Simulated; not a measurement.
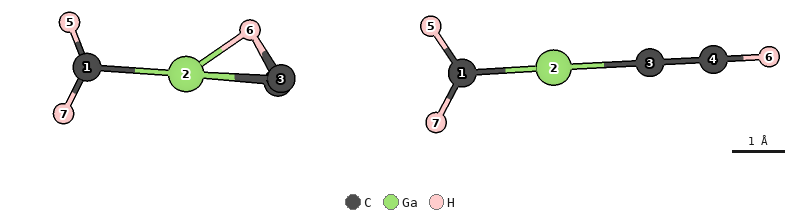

Two geometries of C₃H₃Ga, drawn at one scale. One is the start of a relaxation, the other its converged end. A ball-and-stick model, seen at a tilt.

Level of theory: RKS PBE-D4/def2-SVP. Set-up: force threshold 0.03 eV/Å; at most 250 steps.

**Which geometry has the lower energy?**

The right one is the relaxed one. H6 moves most after the best rigid fit: 2.36 Å. By element the largest moves are H 2.36 Å, C 0.98 Å, Ga 0.64 Å. Some distances before and after: Ga2–H6 1.530 → 4.189 Å, Ga2–C4 1.924 → 3.106 Å, C3–H6 1.399 → 2.315 Å, C4–H6 1.225 → 1.083 Å. Bonds break: Ga2–C4 (1.92 → 3.11 Å), Ga2–H6 (1.53 → 4.19 Å). Among the angles between lasting bonds that change: C3–C4–H6 68.1° → 179.7°, Ga2–C3–C4 70.7° → 177.7°, Ga2–C1–H5 109.9° → 118.2°. The energy falls by 4.656 eV in 29 geometry steps. The largest force component goes from 6.9 to 0.015 eV/Å. Cost: 60 s on 2 threads of Intel Xeon Platinum 8259CL @ 2.50GHz, with other jobs on the host.
